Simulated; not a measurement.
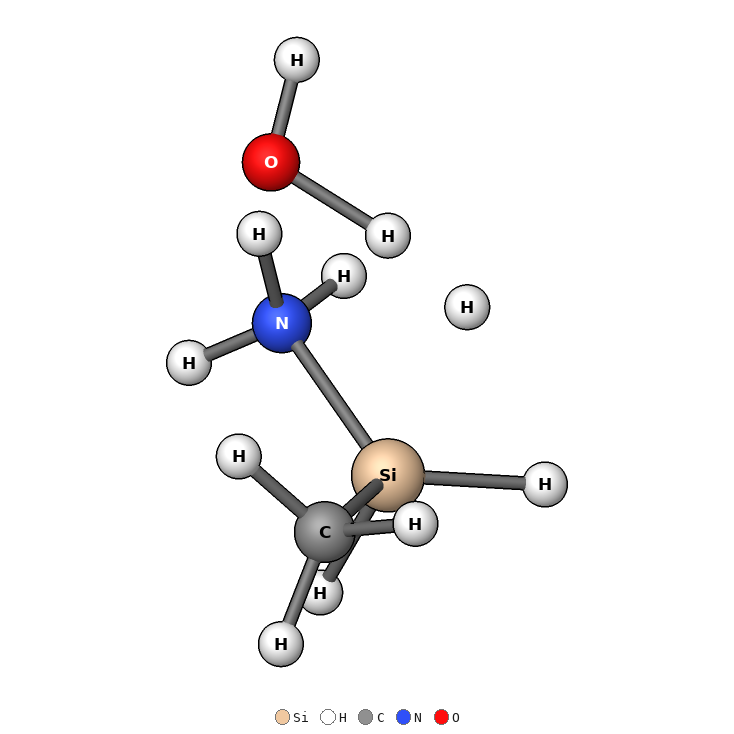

Sticks follow a distance rule. Harmonic vibrations computed with RKS PBE0-D4/def2-TZVP at a stationary point of the same level.

Question: Minimum or transition state?

Answer: A first-order saddle point: one imaginary frequency, 1242i cm⁻¹.

Question: List the wavenumbers.

Answer: 39 modes: 1242i, 78, 117, 149, 290, 356, 475, 541, 555, 563, 601, 629, 719, 743, 792, 864, 906, 916, 968, 1012, 1052, 1264, 1276, 1445, 1449, 1454, 1525, 1610, 1671, 1755, 1928, 2037, 2214, 3051, 3135, 3150, 3511, 3591, 3888 cm⁻¹.

Time and hardware: the PBE0-D4/def2-TZVP vibrational analysis behind this (15 atoms in its input) needed 1.8 min (wall time) on 8 threads of Arm Neoverse V1. The host was shared, and the program was a development build.
